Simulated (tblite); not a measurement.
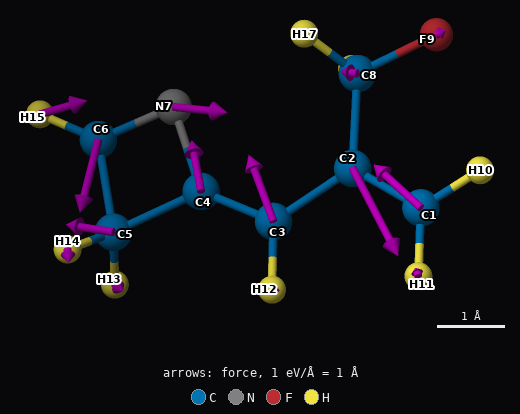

Starting geometry of C₇H₈FN with the computed forces as purple arrows. A ball-and-stick model, seen at a tilt.

Theory: GFN2-xTB geometry optimisation, gas phase (tblite 0.8.0). 

Q: What follows when this structure is relaxed?

A: It isn't relaxed: the largest force vector, on a C atom, is 1.62 eV/Å. The final displacements follow the starting forces only in part (cosine between the two patterns 0.32). The energy falls by 14.0 kJ/mol in 38 geometry steps. The largest move after the best rigid fit is that of an H atom, 0.21 Å. By element the largest moves are H 0.21 Å, F 0.09 Å, N 0.08 Å, C 0.07 Å. Some distances before and after: C–N 1.470 → 1.425 Å, C–C 1.356 → 1.334 Å, C–C 1.518 → 1.501 Å, C–H 1.092 → 1.075 Å. Bond angles that change, for instance: N–C–H 135.3° → 128.1°, C–C–H 128.2° → 134.2°, C–C–C 119.7° → 116.4°. The run took 0.29 s on 1 thread of Intel(R) Xeon(R) Processor @ 2.70GHz, on a shared host.
